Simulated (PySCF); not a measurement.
LiAc (triplet)

```xyz
2

Li    0.0000    0.0000   -3.2903
Ac    0.0000    0.0000    0.1017
```

Method: PBE0/ANO-RCC-VDZP, spin-free X2C-1e, Gaussian nucleus, at a bond length of 3.392 Å (PySCF 2.14.0).

What will maps of the electron density, electron localisation function and spin density show?

Li–Ac (3.39 Å): the density is about 0.12 e/Å³ at the midpoint; the ELF is about 0.30 at the midpoint.
The unpaired spin (2 electrons) lies mostly on Ac2 (about 1.4) and Li1 (about 0.6), in electrons by Hirshfeld's partition.

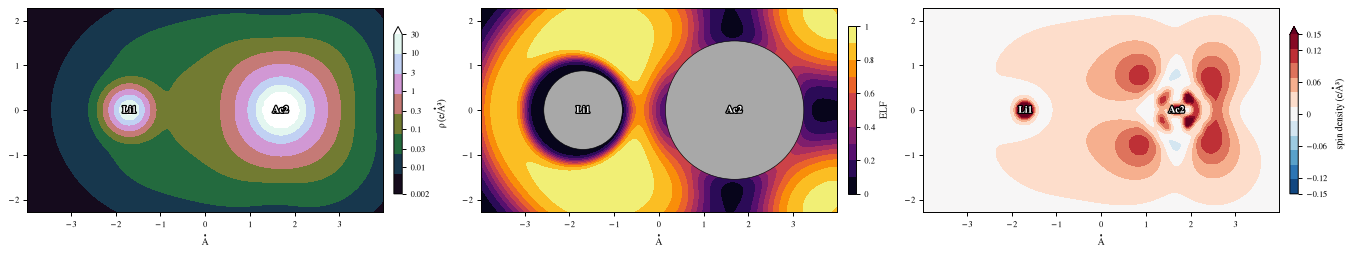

Computed electron density, electron localisation function and spin density on a plane that holds the molecular axis, in this order. Grey discs cover the atomic cores in the ELF map. 
